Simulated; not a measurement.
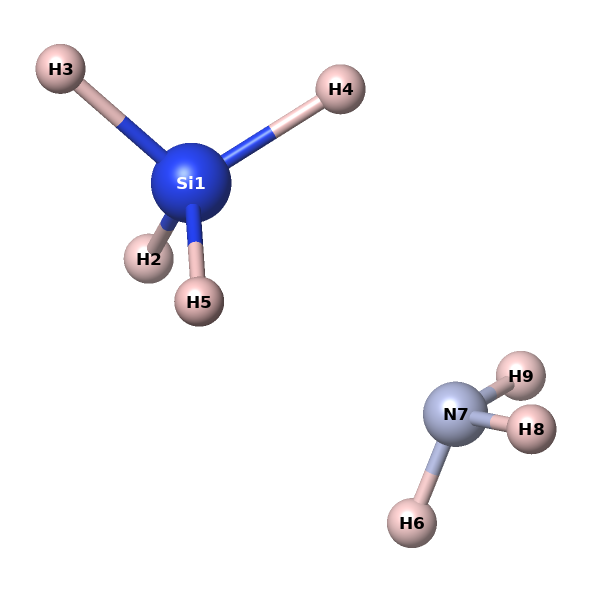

Numbered structure. The geometry was computed by an optimisation with PBE0-D4/def2-TZVP.

> What is the geometry at N7?

N7 has 3 neighbours (H6 at 1.01, H8 at 1.01, H9 at 1.01 Å); the arrangement is trigonal pyramidal.

> What is the geometry at Si1?

Si1 has 4 neighbours (H2 at 1.48, H3 at 1.49, H4 at 1.48, H5 at 1.48 Å); the arrangement is tetrahedral.

Run time: the PBE0-D4/def2-TZVP run behind this (9 atoms in its input) needed 30 s of wall time on 2 threads of Intel Xeon 6975P-C. The host was shared with other jobs. The program was a development build.
